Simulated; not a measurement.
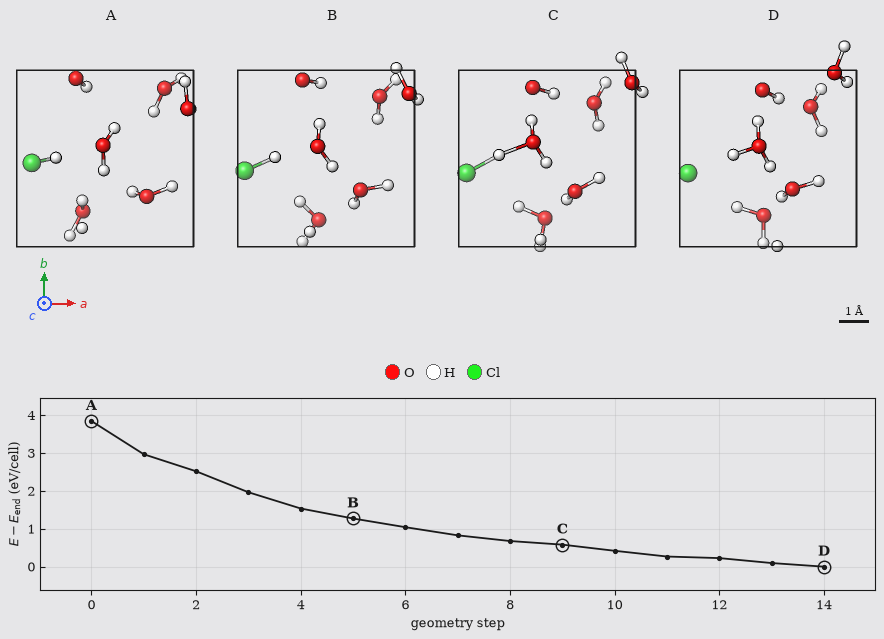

Frames of a relaxation of an amorphous cell of composition H13ClO6, marked on the history of the run. The picture is a ball-and-stick view of the cell of the calculation, seen along the c axis.

The cell holds 6 H2O + 1 HCl. The run prepares the start of a later molecular dynamics calculation, from a guessed geometry.

The calculation used an electronic-structure code, DFT r2SCAN, scalar-relativistic, plane waves, PAW. Set-up: plane-wave cutoff 500 eV; k-point mesh 1 × 1 × 1; occupations fermi dirac; smearing width 0.05 eV; no spin polarisation; atoms relaxed in a fixed cell; force threshold 0.3 eV/Å; at most 15 steps.

Q: What happens along the run?

A: The relaxation stopped without meeting its thresholds, so the last structure isn't shown to be converged. It used up its limit of 15 steps. The largest moves, 1.38 Å, are those of H and O atoms. By element the largest moves are H 1.38 Å, O 1.37 Å, Cl 0.58 Å. The cell doesn't change. Some distances before and after: H–O 1.897 → 1.018 Å, Cl–H 1.280 → 1.909 Å, H–O 0.969 → 1.043 Å, H–O 0.969 → 0.998 Å. New near contacts form: H–O (1.90 → 1.02 Å). Near contacts open: Cl–H (1.28 → 1.91 Å). Bond angles that change, for instance: H–O–H 104.0° → 100.7°, H–O–H 104.0° → 106.6°, H–O–H 104.0° → 106.2°. Over 14 geometry steps the energy falls by 3.846 eV per cell of the calculation. Largest force component: 1.8 eV/Å at the start, 0.44 eV/Å at the end. Cost: 2 min on 1 thread of Arm Neoverse V2, with other jobs on the host, peak memory 0.49 GiB. From step 0 to 5: an H atom moves most (0.69 Å), energy −2.574 eV per cell of the calculation. From step 5 to 9: an H atom moves most (0.64 Å), energy −0.691 eV per cell of the calculation. From step 9 to 14: an O atom moves most (0.73 Å), energy −0.582 eV per cell of the calculation.

```csv
step,"E − E(0), meV/atom","largest force component, eV/Å"
0,0.00,1.7935
1,-43.87,1.4583
2,-66.32,3.0430
3,-94.03,2.0622
4,-115.48,1.9486
5,-128.68,1.6086
6,-140.16,1.2241
7,-150.92,0.6553
8,-158.43,0.6319
9,-163.21,1.1363
10,-171.33,0.7818
11,-178.91,1.8974
12,-180.97,2.1085
13,-187.50,0.9072
14,-192.29,0.4443
```

Limits of the set-up: the program's low-accuracy preset was used; the periodic images lie only 6.1 Å apart, so the values are limited by the cell's size.
